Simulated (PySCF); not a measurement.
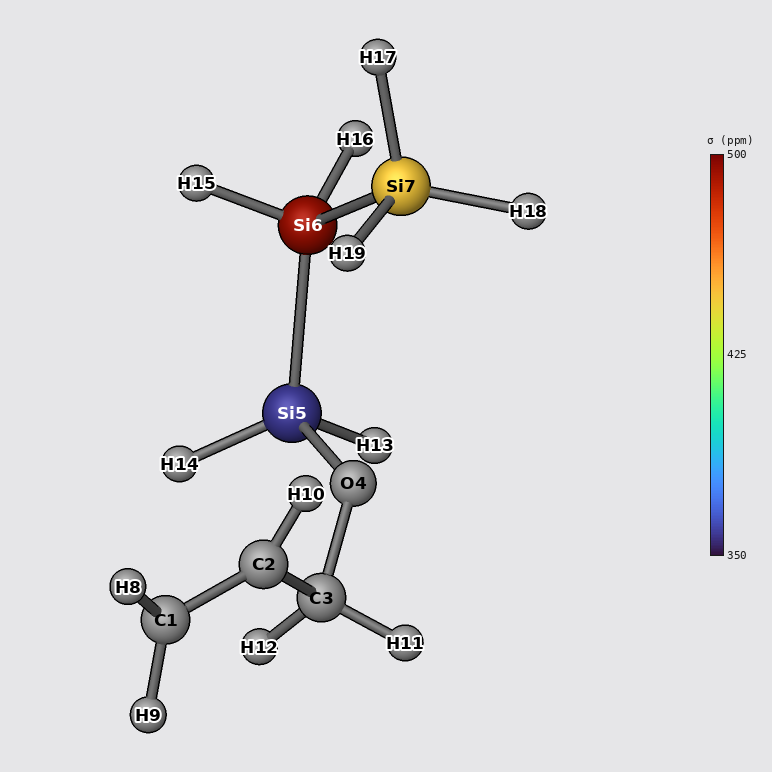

Atoms are coloured by their isotropic NMR shieldings (Si only, the others grey). Geometry: a frame of a GFN2-xTB molecular-dynamics simulation, not a minimum. Method: GIAO PBE0/pcSseg-1 NMR shielding, non-relativistic, gas phase (PySCF 2.14.0).

List the isotropic NMR shieldings of the Si atoms.

```
atom  σ (ppm)
 Si5    358.4
 Si6    493.8
 Si7    446.5
```

The PBE0/pcSseg-1 NMR shielding run behind this (19 atoms in its input) took 70 s of wall time on one thread (processor not recorded).
